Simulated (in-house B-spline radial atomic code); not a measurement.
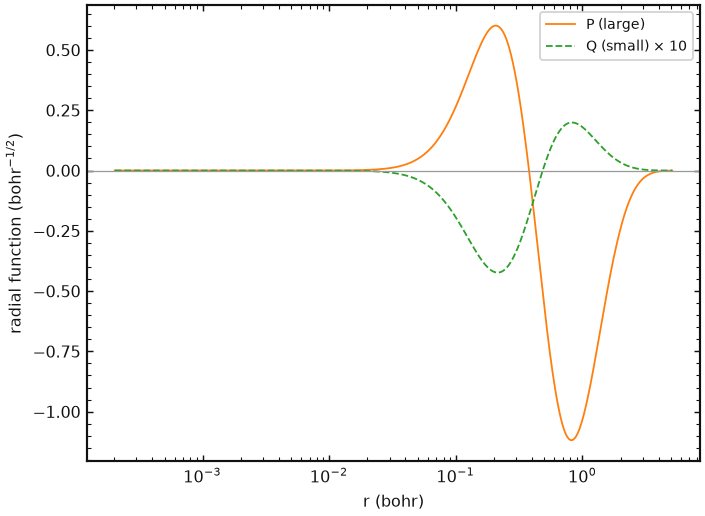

The einsteinium ion Es⁷⁺; electrons: [Rn] 5f6 (open shells shared over both j by 2j + 1). All numbers are computed, not measured: Dirac-Coulomb CAM-B3LYP, spherical density, exact exchange averaged over the configuration, Fermi nucleus, basis-set limit (an in-house B-spline radial code).

The plot shows the large and small radial components of one occupied spinor.

Which spinor (n, l, j) is it?

It is 5f7/2. The spinor has κ = −4: the large component has l = 3 and 1 radial node (r = 0.379 bohr), the small one has l = 4. The small component carries 0.060 % of the norm; ⟨r⟩ = 0.972 bohr and the eigenvalue is −109.0 eV. The nodes of P give n − l − 1 and its extent picks the shell; Q has as many nodes as P for κ < 0 and one more for κ > 0.

The run behind this took 19 s of wall time on one thread (processor not recorded).
